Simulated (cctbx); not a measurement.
# Structure factors of CaI₂: free atoms against the crystal

CaI₂ in the trigonal space group P3̄m1, a = 4.554 Å and c = 7.780 Å. Static structure factors of the conventional cell, from a PBE density from GPAW (a 450 eV cutoff and 5 × 5 × 3 k-points), are set against those of free spherical atoms at the same places. The cell and the atoms were relaxed with PBE first.

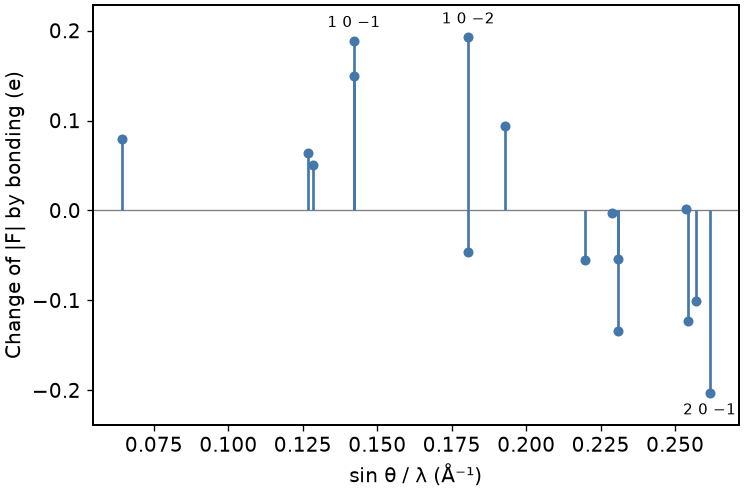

Among the reflections shown the largest change is on 2 0 −1: |F| goes from 59.34 to 59.14 e, a change of −0.3 %.

| reflection | d (Å) | free atoms (e) | crystal (e) | change (e) |
| --- | --- | --- | --- | --- |
| 001 | 7.780 | 33.75 | 33.83 | 0.079 |
| 100 | 3.944 | 30.87 | 30.93 | 0.064 |
| 002 | 3.890 | 73.94 | 73.99 | 0.050 |
| 101 | 3.518 | 70.11 | 70.26 | 0.149 |
| 1 0 −1 | 3.518 | 88.45 | 88.64 | 0.189 |
| 102 | 2.770 | 34.59 | 34.55 | −0.046 |
| 1 0 −2 | 2.770 | 78.61 | 78.80 | 0.193 |
| 003 | 2.594 | 22.23 | 22.32 | 0.094 |

Unless a measurement is named, the values are calculated.

Measured cost of this study's runs, whether or not they are used above (CaI2), all on 1 thread of Intel Xeon at 2.80GHz (Skylake/Cascade Lake), shared host:

| program | run | level | atoms | k-mesh | cutoff | wall time |
| --- | --- | --- | --- | --- | --- | --- |
| GPAW | SCF and density | PBE | 3 | 5×5×3 | 450 eV | 23 s |
| cctbx | structure factors | – | – | – | – | 0.45 s |

Each time is that of one step. Some steps read the files of earlier runs, which need not all be listed here.
